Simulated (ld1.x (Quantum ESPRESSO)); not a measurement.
# Manganese: generating and testing a TM potential

Do these settings give a usable potential? It is generated, then checked for transferability, scattering, ghosts and hardness.

Program: ld1.x (Quantum ESPRESSO) 7.5. Reference atom: PBE, scalar-relativistic, spherical and spin-unpolarised. All values are calculated.

## (1) Starting point

The settings as typed:

```json
{
 "element": "manganese (Mn, Z = 25)",
 "type": "norm-conserving Troullier–Martins (Kleinman–Bylander form)",
 "frozen core": "[Ne]",
 "valence charge": "15",
 "reference configuration": "3s2 3p6 3d5 4s2 4p0",
 "partial waves": "3s (bound): rc 0.95 bohr; 3d (bound): rc 1.70 bohr; 3p (bound): rc 1.40 bohr",
 "occupied shells without a wave": "4s",
 "local potential": "the p channel",
 "core correction": "not asked for"
}
```

An earlier all-electron run gives the scale for the radii.

All-electron outer shells of the reference configuration (PBE, scalar-relativistic, ld1.x):

```json
{"shell": "2s", "level (eV)": "-743.95", "outermost node (bohr)": "0.08", "outermost maximum (bohr)": "0.23"}
{"shell": "2p", "level (eV)": "-630.19", "outermost node (bohr)": "–", "outermost maximum (bohr)": "0.19"}
{"shell": "3s", "level (eV)": "-85.88", "outermost node (bohr)": "0.34", "outermost maximum (bohr)": "0.74"}
{"shell": "3p", "level (eV)": "-54.59", "outermost node (bohr)": "0.31", "outermost maximum (bohr)": "0.75"}
{"shell": "3d", "level (eV)": "-6.77", "outermost node (bohr)": "–", "outermost maximum (bohr)": "0.76"}
{"shell": "4s", "level (eV)": "-5.11", "outermost node (bohr)": "1.05", "outermost maximum (bohr)": "2.51"}
{"shell": "4p", "level (eV)": "-1.37", "outermost node (bohr)": "1.16", "outermost maximum (bohr)": "3.43"}
```

## (2) Generation

The input, Mn.in:

```
 &input
   title='Mn', zed=25., rel=1, dft='PBE', iswitch=3,
   config='[Ar] 3d5 4s2 4p0',
   nld=3, rlderiv=1.85, eminld=-8.0, emaxld=5.0, deld=0.04
 /
 &inputp
   pseudotype=2, tm=.true., lloc=1,
   nlcc=.false.,
   file_pseudopw='Mn.UPF', file_wfcaegen='ae.wfc', file_wfcncgen='nc.wfc', file_beta='beta', file_chi='chi'
 /
3
3S  1  0   2.00   0.00  0.95  0.95  0.0
3D  3  2   5.00   0.00  1.70  1.70  0.0
3P  2  1   6.00   0.00  1.40  1.40  0.0
 &test
   configts(1)='3s2 3p6 3d5 4s2 4p0'
 /
```

The run is started by

```bash
$ ld1.x < Mn.in > Mn.out
```

The output, Mn.out (without the banner and most projector matrices):

```text
     Program LD1 v.7.5
     --------------------------- All-electron run ----------------------------

     Mn
     scalar relativistic calculation

     atomic number is 25.00
     dft =PBE   lsd =0 sic =0 latt =0  beta=0.20 tr2=1.0E-14
     Exchange-correlation= PBE
                           (   1   4   3   4   0   0   0)
     mesh =1187 r(mesh) = 100.09544 a.u. xmin = -7.00 dx = 0.01250
     1 Ry =  13.60569312 eV, c = 137.03599908

     n l     nl                  e(Ry)          e(Ha)          e(eV)
     1 0     1S 1( 2.00)      -472.5632      -236.2816     -6429.5493
     2 0     2S 1( 2.00)       -54.6792       -27.3396      -743.9485
     2 1     2P 1( 6.00)       -46.3180       -23.1590      -630.1890
     3 0     3S 1( 2.00)        -6.3120        -3.1560       -85.8792
     3 1     3P 1( 6.00)        -4.0125        -2.0063       -54.5931
     3 2     3D 1( 5.00)        -0.4977        -0.2488        -6.7709
     4 0     4S 1( 2.00)        -0.3753        -0.1877        -5.1069
     4 1     4P 1( 0.00)        -0.1007        -0.0504        -1.3704

     final scf error:  4.0E-15 reached in  30 iterations

     Etot =   -2316.594182 Ry,   -1158.297091 Ha,  -31518.869530 eV

     Ekin =    2342.158424 Ry,    1171.079212 Ha,   31866.688766 eV
     Encl =   -5530.002709 Ry,   -2765.001355 Ha,  -75239.519833 eV
     Eh   =     975.096519 Ry,     487.548260 Ha,   13266.864008 eV
     Exc  =    -103.846416 Ry,     -51.923208 Ha,   -1412.902472 eV

     normalization and overlap integrals

     s(1S/1S) =  1.000000  <r> =   0.0609  <r2> =    0.0050  r(max) =   0.0400
     s(2S/2S) =  1.000000  <r> =   0.2794  <r2> =    0.0922  r(max) =   0.2331
     s(2P/2P) =  1.000000  <r> =   0.2471  <r2> =    0.0751  r(max) =   0.1885
     s(3S/3S) =  1.000000  <r> =   0.8515  <r2> =    0.8370  r(max) =   0.7361
     s(3P/3P) =  1.000000  <r> =   0.9042  <r2> =    0.9647  r(max) =   0.7547
     s(3D/3D) =  1.000000  <r> =   1.2233  <r2> =    2.0288  r(max) =   0.7642
     s(4S/4S) =  1.000000  <r> =   3.0940  <r2> =   11.1372  r(max) =   2.5058
     s(4P/4P) =  1.000000  <r> =   4.5354  <r2> =   24.7127  r(max) =   3.4251

     ------------------------ End of All-electron run ------------------------

     --------------------- Generating NC pseudopotential ---------------------

      Generating local pot.: lloc=1, matching radius rcloc =   1.4000

      Wfc   3S  rcut= 0.957  Using Troullier-Martins method

      Wfc   3D  rcut= 1.701  Using Troullier-Martins method

     ------------------- End of pseudopotential generation -------------------

     [... the all-electron block is printed once more ...]


     Computing logarithmic derivative in   1.84484
     Computing logarithmic derivative in   1.84484
     Computing the partial wave expansion
     R is outside the sphere for l=    0 j= 0.00
       no projector for channel:   1
     R is outside the sphere for l=    2 j= 0.00

     ---------------------- Testing the pseudopotential ----------------------

     Mn
     scalar relativistic calculation

     atomic number is 25.00   valence charge is 15.00
     dft =PBE   lsd =0 sic =0 latt =0  beta=0.20 tr2=1.0E-14
     mesh =1187 r(mesh) = 100.09544 xmin = -7.00 dx = 0.01250

     n l     nl             e AE (Ry)        e PS (Ry)    De AE-PS (Ry)
     1 0     3S   1( 2.00)       -6.31200       -6.31210        0.00010
     2 1     3P   1( 6.00)       -4.01252       -4.01252        0.00001
     3 2     3D   1( 5.00)       -0.49765       -0.49766        0.00000
     2 0     4S   1( 2.00)       -0.37535       -0.38295        0.00760  !
     3 1     4P   1( 0.00)       -0.10072       -0.10184        0.00111

     eps = 6.1E-15  iter = 17

     Etot =   -2316.594182 Ry,   -1158.297091 Ha,  -31518.869530 eV
     Etotps =  -205.505308 Ry,    -102.752654 Ha,   -2796.042151 eV

     Ekin =      96.579444 Ry,      48.289722 Ha,    1314.030273 eV
     Encl =    -446.386338 Ry,    -223.193169 Ha,   -6073.395535 eV
     Ehrt =     172.218988 Ry,      86.109494 Ha,    2343.158696 eV
     Ecxc =     -22.190411 Ry,     -11.095206 Ha,    -301.915926 eV
     Epseu=      -5.726989 Ry,      -2.863495 Ha,     -77.919660 eV

     ---------------------- End of pseudopotential test ----------------------
```

Wall time 2.4 s (1 thread, shared host). This counts the later configuration tests of the new file too.

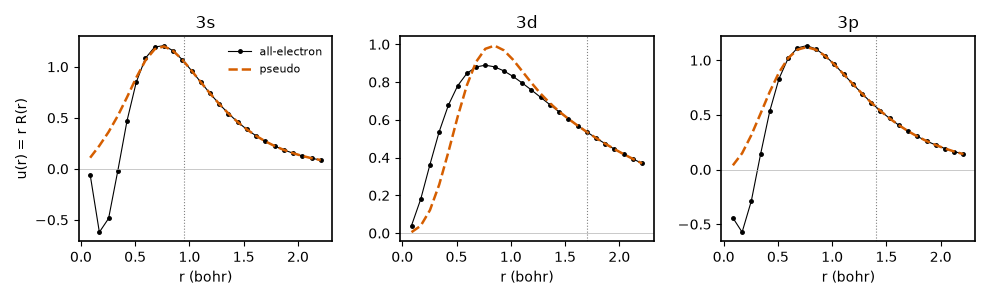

All-electron and pseudo partial waves (3s, 3d, 3p), with the matching radii dotted. The curves join 26 sampled radii, too few to resolve the innermost nodes.

## (3) Testing the new file in other configurations

The input, Mn.test.in:

```
 &input
   title='Mn', zed=25., rel=1, dft='PBE', iswitch=2,
   config='[Ar] 3d5 4s2 4p0'
 /
 &test
   file_pseudo='Mn.UPF', nconf=8,
   configts(1)='3s2 3p6 3d5 4s2 4p0',
   configts(2)='3s2 3p6 3d5 4s1 4p0',
   configts(3)='3s2 3p6 3d5 4s0 4p0',
   configts(4)='3s2 3p6 3d4 4s0 4p0',
   configts(5)='3s2 3p6 3d5 4s0 4p1',
   configts(6)='3s2 3p6 3d5 4s1 4p1',
   configts(7)='3s2 3p6 3d6 4s0 4p0',
   configts(8)='3s2 3p6 3d4 4s2 4p0'
 /
```

The run is started by

```bash
$ ld1.x < Mn.test.in > Mn.test.out
```

Mn.test.out, the pseudopotential blocks:

```text
     ---------------------- Testing the pseudopotential ----------------------

     Mn
     scalar relativistic calculation

     atomic number is 25.00   valence charge is 15.00
     dft =PBE   lsd =0 sic =0 latt =0  beta=0.20 tr2=1.0E-14
     mesh =1187 r(mesh) = 100.09544 xmin = -7.00 dx = 0.01250

     n l     nl             e AE (Ry)        e PS (Ry)    De AE-PS (Ry)
     1 0     3S   1( 2.00)       -6.31200       -6.31210        0.00010
     2 1     3P   1( 6.00)       -4.01252       -4.01252        0.00001
     3 2     3D   1( 5.00)       -0.49765       -0.49766        0.00000
     2 0     4S   1( 2.00)       -0.37535       -0.38295        0.00760  !
     3 1     4P   1( 0.00)       -0.10072       -0.10184        0.00111

     eps = 5.0E-15  iter = 17

     Etot =   -2316.594182 Ry,   -1158.297091 Ha,  -31518.869530 eV
     Etotps =  -205.505308 Ry,    -102.752654 Ha,   -2796.042153 eV

     Ekin =      96.579444 Ry,      48.289722 Ha,    1314.030271 eV
     Encl =    -446.386338 Ry,    -223.193169 Ha,   -6073.395536 eV
     Ehrt =     172.218988 Ry,      86.109494 Ha,    2343.158697 eV
     Ecxc =     -22.190411 Ry,     -11.095206 Ha,    -301.915926 eV
     Epseu=      -5.726989 Ry,      -2.863495 Ha,     -77.919660 eV

     ---------------------- End of pseudopotential test ----------------------

     ---------------------- Testing the pseudopotential ----------------------

     Mn
     scalar relativistic calculation

     atomic number is 25.00   valence charge is 15.00
     dft =PBE   lsd =0 sic =0 latt =0  beta=0.20 tr2=1.0E-14
     mesh =1187 r(mesh) = 100.09544 xmin = -7.00 dx = 0.01250

     n l     nl             e AE (Ry)        e PS (Ry)    De AE-PS (Ry)
     1 0     3S   1( 2.00)       -6.91644       -6.92314        0.00670  !
     2 1     3P   1( 6.00)       -4.61791       -4.62426        0.00635  !
     3 2     3D   1( 5.00)       -1.09569       -1.10216        0.00646  !
     2 0     4S   1( 1.00)       -0.87298       -0.88570        0.01272  !
     3 1     4P   1( 0.00)       -0.52869       -0.53304        0.00435

     eps = 6.5E-15  iter = 15

     Etot =   -2315.975618 Ry,   -1157.987809 Ha,  -31510.453542 eV
     Etotps =  -204.876595 Ry,    -102.438297 Ha,   -2787.488078 eV
     dEtot_ae =       0.618564 Ry
     dEtot_ps =       0.628713 Ry,   Delta E=      -0.010149 Ry

     Ekin =      96.933825 Ry,      48.466912 Ha,    1318.851875 eV
     Encl =    -437.300331 Ry,    -218.650165 Ha,   -5949.774100 eV
     Ehrt =     163.447005 Ry,      81.723502 Ha,    2223.809789 eV
     Ecxc =     -21.846569 Ry,     -10.923285 Ha,    -297.237720 eV
     Epseu=      -6.110525 Ry,      -3.055262 Ha,     -83.137922 eV

     ---------------------- End of pseudopotential test ----------------------

     ---------------------- Testing the pseudopotential ----------------------

     Mn
     scalar relativistic calculation

     atomic number is 25.00   valence charge is 15.00
     dft =PBE   lsd =0 sic =0 latt =0  beta=0.20 tr2=1.0E-14
     mesh =1187 r(mesh) = 100.09544 xmin = -7.00 dx = 0.01250

     n l     nl             e AE (Ry)        e PS (Ry)    De AE-PS (Ry)
     1 0     3S   1( 2.00)       -7.62193       -7.63778        0.01585  !
     2 1     3P   1( 6.00)       -5.32345       -5.33851        0.01505  !
     3 2     3D   1( 5.00)       -1.78734       -1.80239        0.01505  !
     2 0     4S   1( 0.00)       -1.42860       -1.44772        0.01912  !
     3 1     4P   1( 0.00)       -1.02115       -1.02990        0.00875  !

     eps = 3.7E-15  iter = 22

     Etot =   -2314.829120 Ry,   -1157.414560 Ha,  -31494.854637 eV
     Etotps =  -203.714235 Ry,    -101.857118 Ha,   -2771.673370 eV
     dEtot_ae =       1.765062 Ry
     dEtot_ps =       1.791073 Ry,   Delta E=      -0.026010 Ry

     Ekin =      97.257060 Ry,      48.628530 Ha,    1323.249719 eV
     Encl =    -426.642545 Ry,    -213.321272 Ha,   -5804.767537 eV
     Ehrt =     153.850178 Ry,      76.925089 Ha,    2093.238304 eV
     Ecxc =     -21.489093 Ry,     -10.744547 Ha,    -292.374010 eV
     Epseu=      -6.689835 Ry,      -3.344918 Ha,     -91.019845 eV

     ---------------------- End of pseudopotential test ----------------------

     ---------------------- Testing the pseudopotential ----------------------

     Mn
     scalar relativistic calculation

     atomic number is 25.00   valence charge is 15.00
     dft =PBE   lsd =0 sic =0 latt =0  beta=0.20 tr2=1.0E-14
     mesh =1187 r(mesh) = 100.09544 xmin = -7.00 dx = 0.01250

     n l     nl             e AE (Ry)        e PS (Ry)    De AE-PS (Ry)
     1 0     3S   1( 2.00)       -8.95436       -8.97324        0.01888  !
     2 1     3P   1( 6.00)       -6.63637       -6.65534        0.01897  !
     3 2     3D   1( 4.00)       -3.02839       -3.03819        0.00979  !
     2 0     4S   1( 0.00)       -2.21721       -2.24783        0.03062  !
     3 1     4P   1( 0.00)       -1.72124       -1.73668        0.01544  !

     eps = 3.7E-15  iter = 20

     Etot =   -2312.438988 Ry,   -1156.219494 Ha,  -31462.335241 eV
     Etotps =  -201.310190 Ry,    -100.655095 Ha,   -2738.964669 eV
     dEtot_ae =       4.155194 Ry
     dEtot_ps =       4.195118 Ry,   Delta E=      -0.039924 Ry

     Ekin =      92.617028 Ry,      46.308514 Ha,    1260.118866 eV
     Encl =    -405.487235 Ry,    -202.743618 Ha,   -5516.934888 eV
     Ehrt =     137.362387 Ry,      68.681194 Ha,    1868.910487 eV
     Ecxc =     -20.277975 Ry,     -10.138987 Ha,    -275.895904 eV
     Epseu=      -5.524395 Ry,      -2.762198 Ha,     -75.163230 eV

     ---------------------- End of pseudopotential test ----------------------

     ---------------------- Testing the pseudopotential ----------------------

     Mn
     scalar relativistic calculation

     atomic number is 25.00   valence charge is 15.00
     dft =PBE   lsd =0 sic =0 latt =0  beta=0.20 tr2=1.0E-14
     mesh =1187 r(mesh) = 100.09544 xmin = -7.00 dx = 0.01250

     n l     nl             e AE (Ry)        e PS (Ry)    De AE-PS (Ry)
     1 0     3S   1( 2.00)       -7.02012       -7.03086        0.01075  !
     2 1     3P   1( 6.00)       -4.72143       -4.73169        0.01026  !
     3 2     3D   1( 5.00)       -1.19349       -1.20373        0.01024  !
     2 0     4S   1( 0.00)       -0.93310       -0.94765        0.01455  !
     3 1     4P   1( 1.00)       -0.58061       -0.58622        0.00560  !

     eps = 3.2E-15  iter = 17

     Etot =   -2315.627226 Ry,   -1157.813613 Ha,  -31505.713420 eV
     Etotps =  -204.519528 Ry,    -102.259764 Ha,   -2782.629939 eV
     dEtot_ae =       0.966956 Ry
     dEtot_ps =       0.985780 Ry,   Delta E=      -0.018823 Ry

     Ekin =      97.465716 Ry,      48.732858 Ha,    1326.088620 eV
     Encl =    -435.719062 Ry,    -217.859531 Ha,   -5928.259844 eV
     Ehrt =     161.995287 Ry,      80.997643 Ha,    2204.058159 eV
     Ecxc =     -21.770740 Ry,     -10.885370 Ha,    -296.206012 eV
     Epseu=      -6.490729 Ry,      -3.245364 Ha,     -88.310862 eV

     ---------------------- End of pseudopotential test ----------------------

     ---------------------- Testing the pseudopotential ----------------------

     Mn
     scalar relativistic calculation

     atomic number is 25.00   valence charge is 15.00
     dft =PBE   lsd =0 sic =0 latt =0  beta=0.20 tr2=1.0E-14
     mesh =1187 r(mesh) = 100.09544 xmin = -7.00 dx = 0.01250

     n l     nl             e AE (Ry)        e PS (Ry)    De AE-PS (Ry)
     1 0     3S   1( 2.00)       -6.43159       -6.43512        0.00353
     2 1     3P   1( 6.00)       -4.13239       -4.13570        0.00331
     3 2     3D   1( 5.00)       -0.61256       -0.61587        0.00331
     2 0     4S   1( 1.00)       -0.44785       -0.45724        0.00940  !
     3 1     4P   1( 1.00)       -0.15570       -0.15784        0.00214

     eps = 7.1E-15  iter = 16

     Etot =   -2316.310673 Ry,   -1158.155336 Ha,  -31515.012189 eV
     Etotps =  -205.214907 Ry,    -102.607454 Ha,   -2792.091050 eV
     dEtot_ae =       0.283509 Ry
     dEtot_ps =       0.290401 Ry,   Delta E=      -0.006891 Ry

     Ekin =      97.052924 Ry,      48.526462 Ha,    1320.472295 eV
     Encl =    -444.590266 Ry,    -222.295133 Ha,   -6048.958719 eV
     Ehrt =     170.472787 Ry,      85.236393 Ha,    2319.400425 eV
     Ecxc =     -22.102412 Ry,     -11.051206 Ha,    -300.718637 eV
     Epseu=      -6.047940 Ry,      -3.023970 Ha,     -82.286414 eV

     ---------------------- End of pseudopotential test ----------------------

     ---------------------- Testing the pseudopotential ----------------------

     Mn
     scalar relativistic calculation

     atomic number is 25.00   valence charge is 15.00
     dft =PBE   lsd =0 sic =0 latt =0  beta=0.20 tr2=1.0E-14
     mesh =1187 r(mesh) = 100.09544 xmin = -7.00 dx = 0.01250

     n l     nl             e AE (Ry)        e PS (Ry)    De AE-PS (Ry)
     1 0     3S   1( 2.00)       -6.53895       -6.54583        0.00688  !
     2 1     3P   1( 6.00)       -4.25272       -4.25862        0.00590  !
     3 2     3D   1( 6.00)       -0.78680       -0.79603        0.00923  !
     2 0     4S   1( 0.00)       -0.76259       -0.77333        0.01074  !
     3 1     4P   1( 0.00)       -0.45155       -0.45562        0.00407

     eps = 8.1E-15  iter = 15

     Etot =   -2316.093436 Ry,   -1158.046718 Ha,  -31512.056536 eV
     Etotps =  -204.991104 Ry,    -102.495552 Ha,   -2789.046059 eV
     dEtot_ae =       0.500746 Ry
     dEtot_ps =       0.514203 Ry,   Delta E=      -0.013458 Ry

     Ekin =      99.871588 Ry,      49.935794 Ha,    1358.822177 eV
     Encl =    -443.562468 Ry,    -221.781234 Ha,   -6034.974824 eV
     Ehrt =     168.300350 Ry,      84.150175 Ha,    2289.842912 eV
     Ecxc =     -22.383293 Ry,     -11.191647 Ha,    -304.540219 eV
     Epseu=      -7.217281 Ry,      -3.608640 Ha,     -98.196106 eV

     ---------------------- End of pseudopotential test ----------------------

     ---------------------- Testing the pseudopotential ----------------------

     Mn
     scalar relativistic calculation

     atomic number is 25.00   valence charge is 15.00
     dft =PBE   lsd =0 sic =0 latt =0  beta=0.20 tr2=1.0E-14
     mesh =1187 r(mesh) = 100.09544 xmin = -7.00 dx = 0.01250

     n l     nl             e AE (Ry)        e PS (Ry)    De AE-PS (Ry)
     1 0     3S   1( 2.00)       -7.38049       -7.37702       -0.00347
     2 1     3P   1( 6.00)       -5.06571       -5.06316       -0.00256
     3 2     3D   1( 4.00)       -1.48633       -1.47737       -0.00896  !
     2 0     4S   1( 2.00)       -0.99661       -1.01063        0.01402  !
     3 1     4P   1( 0.00)       -0.61290       -0.61664        0.00374

     eps = 3.0E-15  iter = 14

     Etot =   -2315.624946 Ry,   -1157.812473 Ha,  -31505.682401 eV
     Etotps =  -204.539263 Ry,    -102.269631 Ha,   -2782.898438 eV
     dEtot_ae =       0.969236 Ry
     dEtot_ps =       0.966045 Ry,   Delta E=       0.003191 Ry

     Ekin =      92.834362 Ry,      46.417181 Ha,    1263.075835 eV
     Encl =    -429.556490 Ry,    -214.778245 Ha,   -5844.413782 eV
     Ehrt =     157.834736 Ry,      78.917368 Ha,    2147.450984 eV
     Ecxc =     -21.197315 Ry,     -10.598658 Ha,    -288.404168 eV
     Epseu=      -4.454555 Ry,      -2.227277 Ha,     -60.607306 eV

     ---------------------- End of pseudopotential test ----------------------
```

The tests as a table, with energies relative to 3s2 3p6 3d5 4s2 4p0.

```tsv
valence configuration	charge	ΔE all-electron (eV)	error AE − PS (meV)
3s2 3p6 3d5 4s1 4p0	+1	8.416	-138
3s2 3p6 3d5 4s0 4p0	+2	24.015	-354
3s2 3p6 3d4 4s0 4p0	+3	56.534	-543
3s2 3p6 3d5 4s0 4p1	+1	13.156	-256
3s2 3p6 3d5 4s1 4p1	0	3.857	-94
3s2 3p6 3d6 4s0 4p0	+1	6.813	-183
3s2 3p6 3d4 4s2 4p0	+1	13.187	+43
```

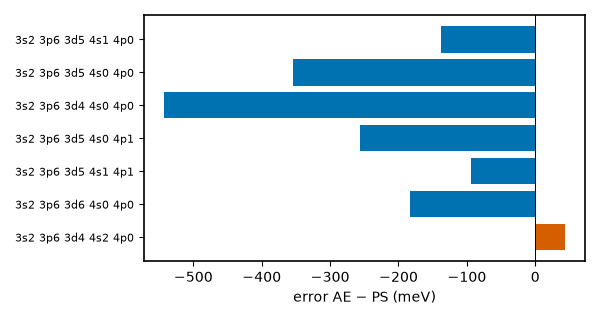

Error of the potential in each test configuration.

## (4) Scattering by logarithmic derivatives

Taken from the files of the generation run. The phase is arctan(r·u′/u) with u = r·R, unwrapped, with energies in Ry. A pole is an energy at which the radial function vanishes at the test radius. The pseudo phase is shifted by a multiple of π to meet the all-electron one at the reference energy. Levels narrower than the energy grid can be missing from the poles. The last column is the largest difference on the grid between −1 and +1 Ry.

```tsv
channel	radius (bohr)	reference (Ry)	poles AE	poles PS	window around the reference with phases within 0.05 rad (Ry)	largest difference near zero (rad)
s	1.84	-6.31	-6.13	-6.13	below 0.2	0.098
p	1.84	-4.01	-3.71	-3.71	below 1.8	0.015
d	1.84	-0.50	0.17	0.18	below 2.6	0.008
```

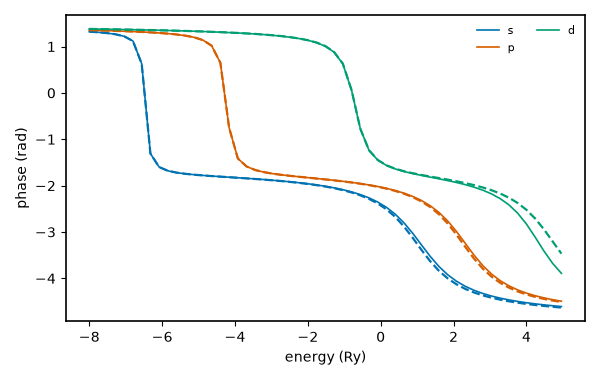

Phases by channel: all-electron solid, pseudo dashed.

## (5) Plane-wave convergence, by spherical Bessel functions

This step uses the generator's waves and projectors in a separate script. Basis: spherical Bessel functions vanishing at 20 bohr, q² up to the cutoff; potential fixed at the reference.

All-electron valence levels (Ry): 3s -6.3120, 4s -0.3754, 3d -0.4976, 3p -4.0125, 4p -0.1007. The lowest levels of each channel (Ry) by cutoff; the last column sums, over occupied levels, occupation times the distance from the level at 400 Ry. A positive value at high cutoff is not a bound level.

```csv
cutoff (Ry),s #1,s #2,d #1,p #1,p #2,f #1,Σ f·Δε (mRy)
8,-5.5252,-0.3058,0.0532,-1.6347,-0.0244,0.1098,18749.0
18,-5.7829,-0.3512,0.0504,-3.1763,-0.0692,0.1098,8879.0
35,-6.0160,-0.3611,-0.0498,-3.9325,-0.0973,0.1098,3354.8
55,-6.2530,-0.3777,-0.4258,-4.0095,-0.1016,0.1098,505.8
80,-6.2910,-0.3811,-0.4951,-4.0120,-0.1018,0.1098,61.4
120,-6.2992,-0.3817,-0.4974,-4.0125,-0.1018,0.1098,29.3
160,-6.3101,-0.3828,-0.4976,-4.0125,-0.1018,0.1098,4.5
200,-6.3113,-0.3829,-0.4976,-4.0125,-0.1018,0.1098,1.7
260,-6.3117,-0.3829,-0.4976,-4.0125,-0.1018,0.1098,0.7
350,-6.3120,-0.3830,-0.4976,-4.0125,-0.1018,0.1098,0.0
400,-6.3121,-0.3830,-0.4976,-4.0125,-0.1018,0.1098,0.0
```

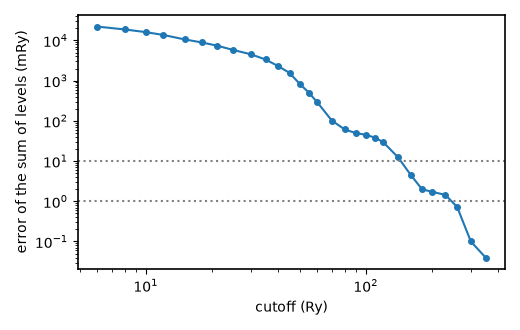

Occupation-weighted error of the valence levels against the cutoff; the dotted lines mark 10 and 1 mRy.

The sum stays within 10 mRy from 160 Ry and within 1 mRy from 260 Ry. The sum leaves out empty levels, which can need more. Ghost test: no level below the all-electron spectrum of its channel (s, d, p, f tested).

## (6) Outcome

```
                                                quantity                              value
               cutoffs for 10 and 1 mRy, occupied levels                  160 Ry and 260 Ry
                                            bound ghosts                         none found
                       largest miss of a reference level                       103 meV (4s)
                            largest test error (AE − PS)  -543 meV, for 3s2 3p6 3d4 4s0 4p0
largest phase difference near zero energy, channels read                          0.098 rad
```

**Reading.** Already in the reference configuration the 4s level is off by 103 meV; it has no partial wave or projector of its own. By total energies transferability is poor: the largest error is 543 meV on 56.5 eV, for 3s2 3p6 3d4 4s0 4p0. That test lies far up in energy; among those under 40 eV, nearer to bonding, the largest error is 354 meV. By its cutoff, 160 Ry for the looser tolerance, it is very hard. The slowest occupied level is 3s: taken alone it needs 180 Ry to come within 1 mRy, against 140 Ry for 4s. No bound ghost shows below the valence levels. Near zero energy the largest phase difference among the channels read is 0.10 rad, in the s channel.
